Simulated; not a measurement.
Single-point calculation of LuCd3

- system: LuCd3 (4 atoms in the cell)
- method: DFT, scan0x, plane waves, PAW

The structure was built on a prototype by a generator; it need not be a known phase.

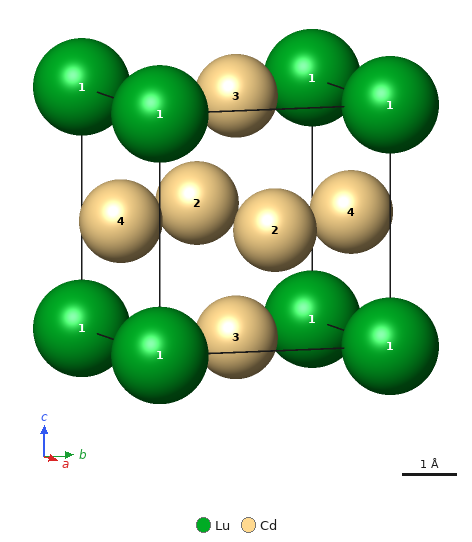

Fig. 1: The structure as given in the input (spheres-only view of the cell of the calculation, seen slightly off an axis; atoms are numbered from 1 in the order of the input). An atom can appear more than once, as a periodic image.

**Input**
```yaml
crystal:
  lattice:
    - [4.5454754619, 0.0, 0.0]
    - [0.0, 4.5454754619, 0.0]
    - [0.0, 0.0, 4.5454754619]
  atoms:
    - { symbol: Lu, position: [0.0, 0.0, 0.0] }
    - { symbol: Cd, position: [0.0, 0.5, 0.5] }
    - { symbol: Cd, position: [0.5, 0.5, 0.0] }
    - { symbol: Cd, position: [0.5, 0.0, 0.5] }
basis:
  ecutwfc: 420
  ecutrho_ratio: 4
kpoints:
  mp_grid: { grid: [8, 8, 8] }
hamiltonian:
  xc: scan0x
scf:
  occupations: { method: gaussian, width: 0.05 }
  max_iter: 80
output:
  forces: true
  stress: true
```

Launched with:
```bash
dft run input.yaml --threads 2 --pin off --max-ram 2662MiB --backend cpu --events-out ev --progress --plain --runs-dir out
```

**What the program printed**
```
Error: YAML parse error: error: line 17 column 7: hamiltonian.xc: unknown variant `scan0x`, expected one of `lda`, `lda-pw`, `pw92`, `pbe`, `pbesol`, `rpbe`, `revpbe`, `blyp`, `pbe0`, `revpbe0`, `b3lyp`, `b3lyp5`, `hse06`, `wpbeh`, `hiss`, `lc_wpbe`, `cam_b3lyp`, `hf`, `r2scan`, `r2scanh`, `r2scan0`, `r2scan50`
  --> <input>:17:7
   |
15 |   mp_grid: { grid: [8, 8, 8] }
16 | hamiltonian:
17 |   xc: scan0x
   |       ^ hamiltonian.xc: unknown variant `scan0x`, expected one of `lda`, `lda-pw`, `pw92`, `pbe`, `pbesol`, `rpbe`, `revpbe`, `blyp`, `pbe0`, `revpbe0`, `b3lyp`, `b3lyp5`, `hse06`, `wpbeh`, `hiss`, `lc_wpbe`, `cam_b3lyp`, `hf`, `r2scan`, `r2scanh`, `r2scan0`, `r2scan50`
18 | scf:
19 |   occupations: { method: gaussian, width: 0.05 }
   |
```

**What the run reported**

```tsv
quantity	value
outcome	refused by the program
space group (tolerance 0.01 Å)	Pm-3m (221)
hardware	2 threads of Arm Neoverse V2, 24 GiB of memory available, shared host
```

This input holds a deliberate fault: an unknown functional (`hamiltonian.xc`). The program refused the input: “YAML parse error: error: line 17 column 7: hamiltonian.xc: unknown variant `scan0x`, expected one of `lda`, `lda-pw`, `pw92`, `pbe`, `pbesol`, `rpbe`, `revpbe`, `blyp`, `pbe0`, `revpbe0`, `b3lyp`, `b3lyp5`, `hse06`, `wpbeh`, `hiss`, `lc_wpbe`, `cam_b3lyp`, `hf`, `r2scan`, `r2scanh`, `r2scan0`, `r2scan50` …”

Cost: the run behind this (4 atoms in its input) lasted 0.02 s of wall time on 2 threads of Arm Neoverse V2. The machine was shared with other jobs. The program was a development build.
